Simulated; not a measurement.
# Thickness series of a Mg/MoS2/ZrN junction, part 3 of 7

Aim: the conductance of Mg/MoS2/ZrN junctions as the barrier thickens. The lower electrode is Mg hcp(0001), the upper one ZrN rock salt(111); the barrier is MoS2 3R layers (two layers in the relaxed core). In the first transport cell, after relaxation, the nearest pair of electrode and barrier is Mg–S at 2.58 Å, along the normal, at the lower face and N–S at 3.24 Å, at a slant, too long for a bond, at the upper one. A gap without bonds adds to the barrier. All share a net of side 3.17 Å, which strains the lower electrode by -0.6 %, the upper one by -2.5 % and the barrier by +0.0 %, against typed lattice constants near PBE's. The first steps treat the bulk electrodes alone.

PBE+D3(BJ) DFT, plane waves, PAW files (the session's first sound run).

So far: The structure; Layer spacing of the electrode, 2 atoms, electrode Mg hcp(0001); Layer spacing of the electrode, 6 atoms, electrode ZrN rock salt(111).

### Step 4. Relaxing the interfaces

System of this step: Mg/MoS2/ZrN. The cell holds 14 atoms: 4 Mg, 4 S, 2 Mo, 2 N and 2 Zr. Its edges and angles: a = 3.170 Å, b = 3.170 Å, c = 42.927 Å, α = 90.0°, β = 90.0°, γ = 120.0°. Vacuum lies along c.

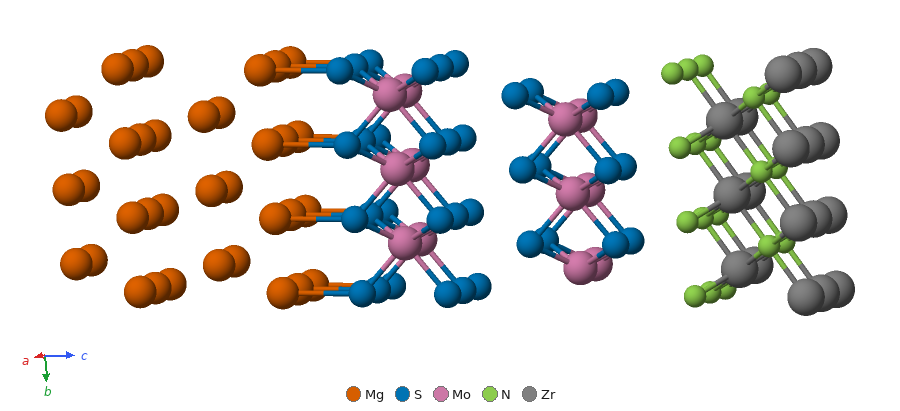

The cell of this step (magnesium orange, sulfur blue, molybdenum pink, nitrogen green, zirconium grey). Bonds to atoms that aren't drawn are left out. 2×3×1 cells are drawn. Some periodic images of atoms are drawn too.

The starting distances are typed guesses, too rough for a quantity that is exponential in distance. A short slab in vacuum serves: only the barrier and the layers next to it are taken over, and later cells can add or drop layers in the barrier's middle. The dipole correction removes the field that unlike faces would set up across the vacuum. Dispersion is added because the sheets are held by van der Waals forces.

The input, input.yaml:

```yaml
crystal:
  lattice:
    - [3.17, 0.0, 0.0]
    - [-1.585, 2.74530053, 0.0]
    - [0.0, 0.0, 42.9271092655]
  atoms:
    - { symbol: Mg, position: [0.33333333, 0.66666667, 0.1863624208] }
    - { symbol: Mg, position: [0.0, 0.0, 0.2470790346] }
    - { symbol: Mg, position: [0.33333333, 0.66666667, 0.3077956484] }
    - { symbol: Mg, position: [0.0, 0.0, 0.3685122622] }
    - { symbol: S, position: [0.0, 0.0, 0.4360686397] }
    - { symbol: Mo, position: [0.66666667, 0.33333333, 0.4724093118] }
    - { symbol: S, position: [0.0, 0.0, 0.5087499838] }
    - { symbol: S, position: [0.66666667, 0.33333333, 0.5789464956] }
    - { symbol: Mo, position: [0.33333333, 0.66666667, 0.6152871677] }
    - { symbol: S, position: [0.66666667, 0.33333333, 0.6516278398] }
    - { symbol: "N", position: [0.0, 0.0, 0.7191842173] }
    - { symbol: Zr, position: [0.33333333, 0.66666667, 0.7506686713] }
    - { symbol: "N", position: [0.66666667, 0.33333333, 0.7821531252] }
    - { symbol: Zr, position: [0.0, 0.0, 0.8136375792] }
kpoints:
  mp_grid: { grid: [8, 8, 1] }
scf:
  occupations: { method: fermi_dirac, width: 0.1 }
  max_iter: 150
hamiltonian:
  xc: pbe
  dispersion: d3bj
efield:
  axis: 3
  dipole_correction: true
relax:
  f_tol: 0.04
  max_steps: 60
output:
  forces: true
```

Launch:

```
$ dft run input.yaml --threads 4 --pin off --max-ram 10240MiB --backend cpu --events-out ev --progress --plain --runs-dir out
```

Numbers of over 12 decimals in the logs are rounded to 6 here.

Log:

```text
[...]
Crystal: 14 atoms, lattice volume = 373.578 Å³
Basis set: ecut = 420 eV, 7307 PW (Γ), exchange–correlation on 48×48×576 points (8 copies of the dense FFT grid, shifted against one another)
Bands: 77, of which v1, the nominal top of the filled ones, is band 63 counted from 1 (62 counted from 0)
Symmetry: 6 space group operations
[...]
k-points: 10 of 64 (time reversal used)
[...]
SCF iter   1: F=—  HF=-30363.098596 eV  |F-HF|=—  |Δ(HF+E_count)|=         —  Δρ=1.39e-2  dr2=3.38e1  ethr=1.77e-3  p=-0.104 e·Å  D=-5.05e-2 V/Å  ΔV_dip=2.17 eV  dr2_dipole=4.85e1  V_vac-E_F(+/−)=5.60/3.43 eV  ⟨swp⟩=11.5  Hψ=3917  notcnv=0
efield: sawtooth ramp at fractional position 0.9500 (placed from the atoms, in the widest stretch of the axis that holds none; the zero of the levels goes with the place), width 0.1000; the density the first Hamiltonian is built on has a dipole p = -0.104 e·Å; the dipole correction subtracts the counter field D = -5.05e-2 V/Å, which shifts the + side's vacuum level by +2.17 eV against the − side's; the planar-averaged density in the ramp window peaks in size at 2.6e-4 e/Å³
[...]
SCF iter   2: F=—  HF=-30362.744328 eV  |F-HF|=—  |Δ(HF+E_count)|=   3.54e-1  Δρ=9.02e-3  dr2=8.07e0  ethr=1.77e-3  p=-0.038 e·Å  D=-1.82e-2 V/Å  ΔV_dip=0.78 eV  dr2_dipole=7.74e-1  V_vac-E_F(+/−)=4.52/3.74 eV  ⟨swp⟩=2.9  Hψ=1207  notcnv=0
[...]
SCF iter   9: F=-30362.613732 eV  HF=-30362.613776 eV  |F-HF|=4.40e-5  |Δ(HF+E_count)|=   3.66e-6  Δρ=4.11e-5  dr2=3.89e-5  ethr=3.17e-8  p=-0.034 e·Å  D=-1.63e-2 V/Å  ΔV_dip=0.70 eV  dr2_dipole=9.40e-6  V_vac-E_F(+/−)=4.48/3.78 eV  ⟨swp⟩=3.8  Hψ=2722  notcnv=0
WARN: efield: at this solve's end the planar-averaged density reaches 4.26e-5 e/Å³ inside the ramp window [0.9267, 0.0733] (bound 1e-5 e/Å³); the window's nearer edge stands 4.85 Å from this solve's nearest atom along the axis. Its work functions, free energy, forces, stress, dipole, levels and responses can be off, and this figure does not tell by how much. A short vacuum, a low `basis.ecutwfc` or `basis.ecutrho_ratio` and negative occupations (`scf.occupations.method`) can put density there. See the manual's quickstart, § The vacuum guard
SCF 1 converged in 9 iterations: F = -30362.613732 eV  dr2 = 3.89e-5
[...]
relax step   1: F+E_penalty+E_count = -30362.61373241 eV  Δ(F+E_penalty+E_count) = +0.000e0 eV  max|allowed force component| = 4.879e0 eV/Å  Δτ_max = 0.0000 Å  (9 SCF iters, dr2 threshold 4.00e-5 eV, accepted)
[...]
SCF iter   1: F=—  HF=-30364.117582 eV  |F-HF|=—  |Δ(HF+E_count)|=         —  Δρ=1.76e-2  dr2=3.96e0  ethr=3.10e-3  p=-0.034 e·Å  D=-1.63e-2 V/Å  ΔV_dip=0.70 eV  dr2_dipole=1.61e0  V_vac-E_F(+/−)=4.44/3.74 eV  ⟨swp⟩=5.1  Hψ=2117  notcnv=0
efield: sawtooth ramp at fractional position 0.9500 (handed on by an earlier solve), width 0.1000; the density the first Hamiltonian is built on has a dipole p = -0.034 e·Å; the dipole correction subtracts the counter field D = -1.63e-2 V/Å, which shifts the + side's vacuum level by +0.70 eV against the − side's; the planar-averaged density in the ramp window peaks in size at 3.8e-5 e/Å³
[...]
SCF iter   2: F=—  HF=-30363.860496 eV  |F-HF|=—  |Δ(HF+E_count)|=   2.57e-1  Δρ=1.03e-2  dr2=6.88e-1  ethr=3.10e-3  p=-0.034 e·Å  D=-1.63e-2 V/Å  ΔV_dip=0.70 eV  dr2_dipole=1.78e-1  V_vac-E_F(+/−)=4.46/3.76 eV  ⟨swp⟩=2.2  Hψ=1289  notcnv=0
[...]
SCF iter   9: F=-30363.764366 eV  HF=-30363.764408 eV  |F-HF|=4.16e-5  |Δ(HF+E_count)|=   1.92e-6  Δρ=5.95e-5  dr2=4.40e-5  ethr=7.94e-8  p=-0.039 e·Å  D=-1.91e-2 V/Å  ΔV_dip=0.82 eV  dr2_dipole=1.60e-5  V_vac-E_F(+/−)=4.60/3.78 eV  ⟨swp⟩=3.0  Hψ=2779  notcnv=0
[...]
SCF 2 converged in 9 iterations: F = -30363.764366 eV  dr2 = 4.40e-5
[...]
relax step   2: F+E_penalty+E_count = -30363.76436638 eV  Δ(F+E_penalty+E_count) = -1.151e0 eV  max|allowed force component| = 1.834e0 eV/Å  Δτ_max = 0.1961 Å  (9 SCF iters, dr2 threshold 1.00e-4 eV, accepted)
SCF iter   1: F=—  HF=-30364.147409 eV  |F-HF|=—  |Δ(HF+E_count)|=         —  Δρ=1.11e-2  dr2=1.15e1  ethr=3.10e-3  p=-0.039 e·Å  D=-1.91e-2 V/Å  ΔV_dip=0.82 eV  dr2_dipole=1.31e1  V_vac-E_F(+/−)=4.40/3.58 eV  ⟨swp⟩=5.2  Hψ=2259  notcnv=0
[...]
SCF iter   9: F=-30363.988196 eV  HF=-30363.988178 eV  |F-HF|=1.84e-5  |Δ(HF+E_count)|=   1.97e-5  Δρ=6.30e-5  dr2=2.46e-5  ethr=7.94e-8  p=-0.049 e·Å  D=-2.35e-2 V/Å  ΔV_dip=1.01 eV  dr2_dipole=7.55e-7  V_vac-E_F(+/−)=4.77/3.76 eV  ⟨swp⟩=3.0  Hψ=2753  notcnv=0
[...]
SCF 3 converged in 9 iterations: F = -30363.988196 eV  dr2 = 2.46e-5
relax step   3: F+E_penalty+E_count = -30363.98819635 eV  Δ(F+E_penalty+E_count) = -2.238e-1 eV  max|allowed force component| = 5.712e-1 eV/Å  Δτ_max = 0.1903 Å  (9 SCF iters, dr2 threshold 1.00e-4 eV, accepted)
[...]
relax step   4: F+E_penalty+E_count = -30364.02541466 eV  Δ(F+E_penalty+E_count) = -3.722e-2 eV  max|allowed force component| = 2.645e-1 eV/Å  Δτ_max = 0.1929 Å  (10 SCF iters, dr2 threshold 3.17e-5 eV, accepted)
[...]
relax step   5: F+E_penalty+E_count = -30364.05977685 eV  Δ(F+E_penalty+E_count) = -3.436e-2 eV  max|allowed force component| = 1.910e-1 eV/Å  Δτ_max = 0.1941 Å  (11 SCF iters, dr2 threshold 6.79e-6 eV, accepted)
[...]
relax step   6: F+E_penalty+E_count = -30364.07198283 eV  Δ(F+E_penalty+E_count) = -1.221e-2 eV  max|allowed force component| = 1.342e-1 eV/Å  Δτ_max = 0.1954 Å  (10 SCF iters, dr2 threshold 7.82e-6 eV, accepted)
[...]
relax step   7: F+E_penalty+E_count = -30364.07783874 eV  Δ(F+E_penalty+E_count) = -5.856e-3 eV  max|allowed force component| = 5.391e-2 eV/Å  Δτ_max = 0.1000 Å  (10 SCF iters, dr2 threshold 8.88e-6 eV, accepted)
SCF iter   1: F=—  HF=-30364.079871 eV  |F-HF|=—  |Δ(HF+E_count)|=         —  Δρ=1.37e-3  dr2=8.96e-2  ethr=6.92e-4  p=-0.054 e·Å  D=-2.60e-2 V/Å  ΔV_dip=1.12 eV  dr2_dipole=9.84e-2  V_vac-E_F(+/−)=4.79/3.67 eV  ⟨swp⟩=3.1  Hψ=1389  notcnv=0
[...]
SCF iter  11: F=-30364.078634 eV  HF=-30364.078634 eV  |F-HF|=5.84e-9  |Δ(HF+E_count)|=   5.57e-8  Δρ=1.70e-6  dr2=5.76e-8  ethr=7.94e-11  p=-0.053 e·Å  D=-2.58e-2 V/Å  ΔV_dip=1.11 eV  dr2_dipole=4.32e-9  V_vac-E_F(+/−)=4.77/3.66 eV  ⟨swp⟩=3.5  Hψ=2654  notcnv=0
SCF 8 converged in 11 iterations: F = -30364.078634 eV  dr2 = 5.76e-8
relax step   8: F+E_penalty+E_count = -30364.07863389 eV  Δ(F+E_penalty+E_count) = -7.951e-4 eV  max|allowed force component| = 1.991e-2 eV/Å  Δτ_max = 0.0267 Å  (11 SCF iters, accepted)
SCF converged after 11 iterations
Free energy (F): -30364.078634 eV
[...]
Internal energy: -30363.853842 eV  (E = F + TS)
E sigma→0 (E₀):  -30363.966238 eV
Entropy (-TS):   -0.224792 eV (-16.057 meV/atom)
Fermi energy:    5.376189 eV
Dipole field:    D = -0.025900 V/Å  (p = -0.053472 e·Å, saw-weighted, corrected)
Work function:   Φ+ = 4.7728 eV   Φ− = 3.6611 eV
Levels:          The Fermi level and band energies are counted from a zero that moves with the ramp; work functions are not
[...]
--- Forces (eV/Å), atoms counted from 1 ---
  atom   1  Mg    -0.00000000     0.00000000     0.00013532
  atom   2  Mg     0.00000000    -0.00000000     0.00080175
  atom   3  Mg    -0.00000000     0.00000000     0.00080569
  atom   4  Mg     0.00000000    -0.00000000    -0.00296548
  atom   5  S     -0.00000000     0.00000000     0.00690345
  atom   6  Mo    -0.00000000     0.00000000    -0.00719867
  atom   7  S     -0.00000000     0.00000000     0.00364729
  atom   8  S     -0.00000000     0.00000000     0.00315127
  atom   9  Mo    -0.00000000     0.00000000    -0.00197731
  atom  10  S      0.00000000     0.00000000    -0.00246167
  atom  11  N     -0.00000000     0.00000000     0.00915127
  atom  12  Zr     0.00000000    -0.00000000    -0.00289992
  atom  13  N     -0.00000000     0.00000000    -0.01990471
  atom  14  Zr     0.00000000    -0.00000000     0.01281785
  max |Σ_I F_I| component: 6.12e-6 eV/Å
--- Relaxed structure (8 steps of the walk, 8 accepted, 0 SCFs on fresh bases) ---
  F+E_penalty+E_count = -30364.07863389 eV   max|allowed force component| = 1.991e-2 eV/Å
  atoms:
    - { symbol: Mg, position: [0.333333, 0.666667, 0.202252] }
    - { symbol: Mg, position: [-1.449534395196562e-17, 0, 0.261541] }
    - { symbol: Mg, position: [0.333333, 0.666667, 0.319942] }
    - { symbol: Mg, position: [-9.361609817497711e-18, 0, 0.377853] }
    - { symbol: S, position: [-1.960853906988291e-18, 0, 0.438025] }
    - { symbol: Mo, position: [0.666667, 0.333333, 0.474713] }
    - { symbol: S, position: [-2.344930917745546e-18, 0, 0.511090] }
    - { symbol: S, position: [0.666667, 0.333333, 0.577210] }
    - { symbol: Mo, position: [0.333333, 0.666667, 0.613404] }
    - { symbol: S, position: [0.666667, 0.333333, 0.649759] }
    - { symbol: N, position: [7.261440487877579e-18, 0, 0.711939] }
    - { symbol: Zr, position: [0.333333, 0.666667, 0.732359] }
    - { symbol: N, position: [0.666667, 0.333333, 0.770343] }
    - { symbol: Zr, position: [1.5620491160111983e-17, 0, 0.798053] }
```

The job ended after 51 s (4 threads of Arm Neoverse V2, shared host; peak memory 1 GiB; 3.3 min of CPU time).

Relaxation path:

```csv
step,energy less that of the first step (eV),largest force component (eV/Å)
1,0.0000,4.8788
2,-1.1506,1.8339
3,-1.3745,0.5712
4,-1.4117,0.2645
5,-1.4460,0.1910
6,-1.4583,0.1342
7,-1.4641,0.0539
8,-1.4649,0.0199
```

The run keeps the 6 symmetry operations that it works with, so distortions that break them were not tested.

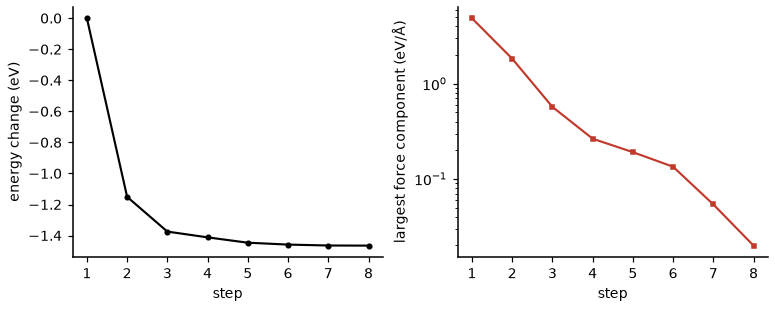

Energy and largest force along the relaxation.

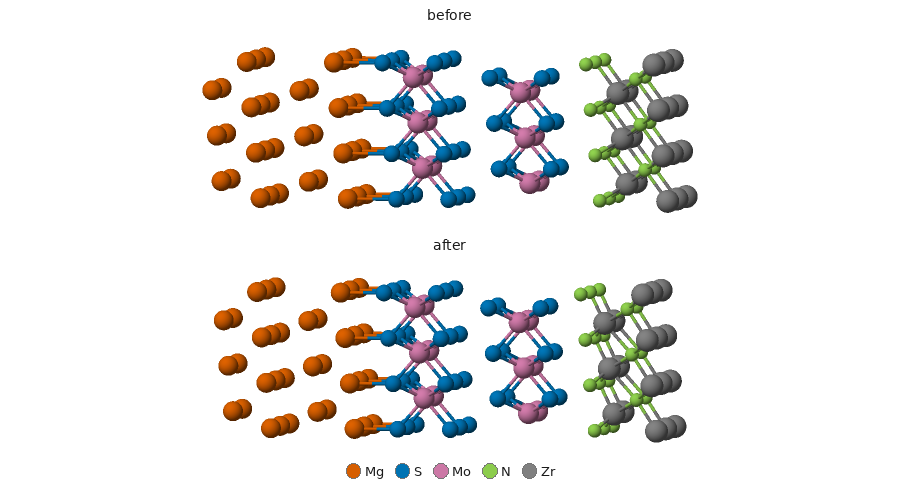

The structure before and after the relaxation, drawn at the same scale. Bonds to atoms that aren't drawn are left out.

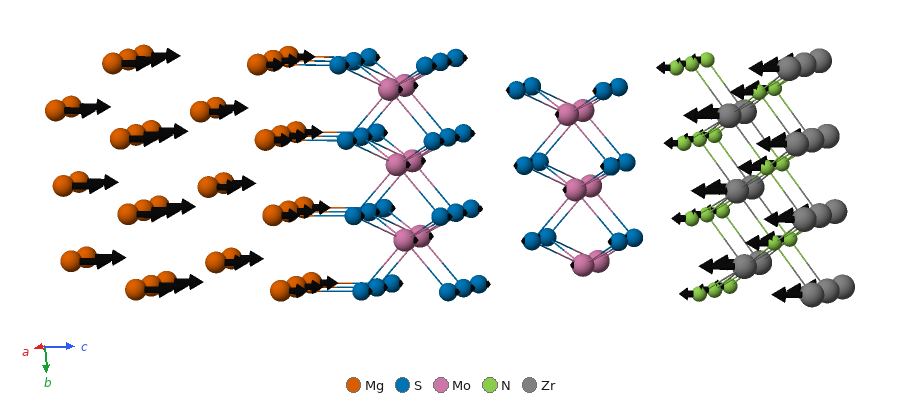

Displacements in the relaxation, exaggerated; the longest in the cell stands for 0.79 Å. Bonds to atoms that aren't drawn are left out. 2×3×1 cells are drawn. Some periodic images of atoms are drawn too.

The atoms that moved most (Å):

```csv
atom,dx,dy,dz,length
Zr12,0.000,0.000,-0.786,0.786
Mg1,0.000,0.000,0.682,0.682
Zr14,0.000,0.000,-0.669,0.669
Mg2,0.000,0.000,0.621,0.621
Mg3,0.000,0.000,0.521,0.521
N13,0.000,0.000,-0.507,0.507
Mg4,0.000,0.000,0.401,0.401
N11,0.000,0.000,-0.311,0.311
```

Numbers from this step:

| Property | Result |
| --- | --- |
| free energy | -30364.0786 eV |
| Fermi energy | 5.376 eV |

The largest force component on a free atom ends at 0.020 eV/Å. At one or more of this run's solves the program warned of density in the dipole ramp over its bound, where dipole, forces and levels can be off.

(Part 3 of 7 ends here.)

[Logs are printed without paths, hosts, clocks, repeated set-up lines and the standing remarks that a program may print on its own settings, such as how far it seeks lower states.]

[Hosts, paths, dates, database ids (printed as entryN), source tags and the programs' standing remarks are cut or masked in the printed files.]
